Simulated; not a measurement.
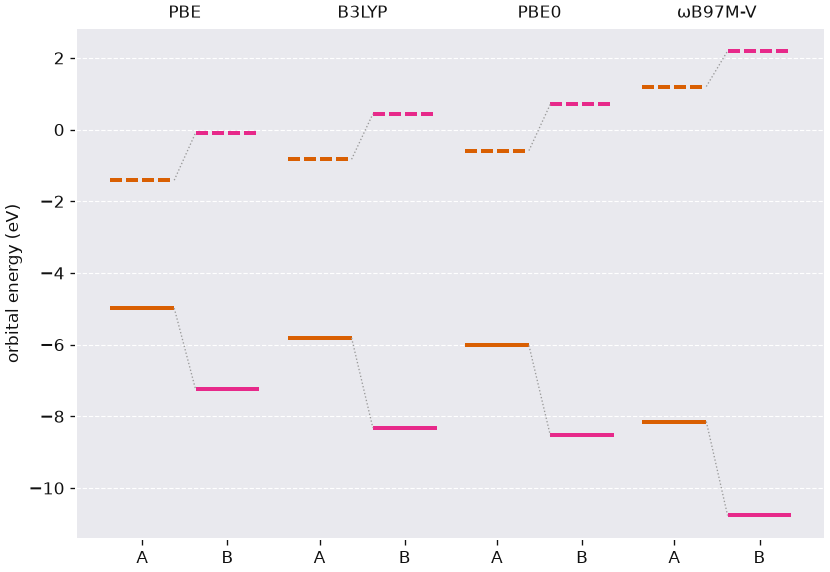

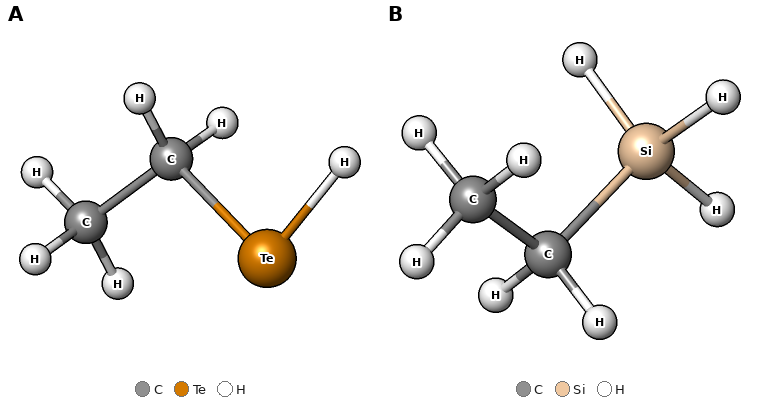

One change: A, C₂H₆Te (SMILES CC[TeH]), becomes B, C₂H₈Si (SMILES CC[SiH3]). TeH on C is replaced by SiH₃. HOMO (solid) and LUMO (dashed) computed in def2-TZVPP at PBE0-D4/def2-TZVP geometries, both minima by their frequencies, gas phase. Empty levels above zero depend strongly on the basis.

Q: What does the change do to HOMO and LUMO?

A: PBE: the HOMO falls by 2.26 eV, the LUMO rises by 1.32 eV, and the separation goes from 3.57 to 7.15 eV. B3LYP: the HOMO falls by 2.51 eV, the LUMO rises by 1.27 eV, and the separation goes from 4.98 to 8.76 eV. PBE0: the HOMO falls by 2.50 eV, the LUMO rises by 1.29 eV, and the separation goes from 5.44 to 9.22 eV. ωB97M-V: the HOMO falls by 2.62 eV, the LUMO rises by 0.99 eV, and the separation goes from 9.35 to 12.96 eV.

Q: Do the functionals agree on the effect?

A: They agree on the direction for both levels; the HOMO shift lies between −2.62 and −2.26 eV and the LUMO shift between 0.99 and 1.32 eV, while the separations themselves differ by up to 5.8 eV between functionals.

Caveats: core potentials past krypton; spin-orbit coupling is left out, and with Te it can shift these values.
